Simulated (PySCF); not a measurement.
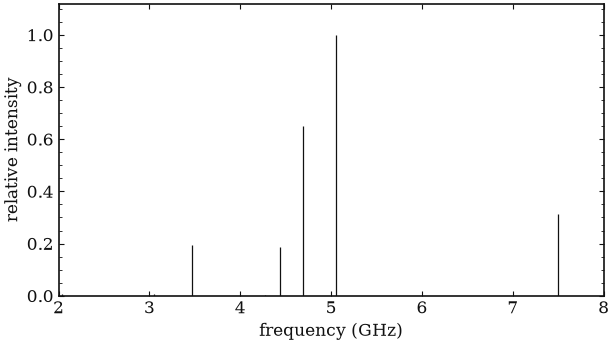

Simulated rotational absorption lines between 2 and 8 GHz at 1.5 K: rigid rotor with the equilibrium constants and dipole of one optimised conformer (PBE0-D3(BJ)/def2-SVP, PySCF 2.14.0), commonest isotopes; no centrifugal distortion, hyperfine structure, internal rotation or nuclear-spin weights; lines within 1 MHz of each other are summed.

### Which molecule gives this spectrum?
A. C₃H₆BF₃, SMILES CBCC(F)(F)F
B. C₂H₇BO, SMILES CBOC
C. C₅H₃F, SMILES C#CC1=C[C@@H]1F
D. C₂H₄BP, SMILES C#CBP

Option D. Rotational constants A, B, C = 26.81, 2.629, 2.426 GHz, |μa|, |μb|, |μc| = 0.49, 0.56, 0.79 D.

Note: coarse grid, loose stop and no frequency check, small forces are noise and the end may be a saddle.

Cost: 4 timed runs behind this (PBE0-D3(BJ)/def2-SVP geometry optimisation; inputs of 8 to 13 atoms) needed 22 s to 3.1 min of wall time each, on one thread of Arm Neoverse N1. The hosts were shared with other jobs.
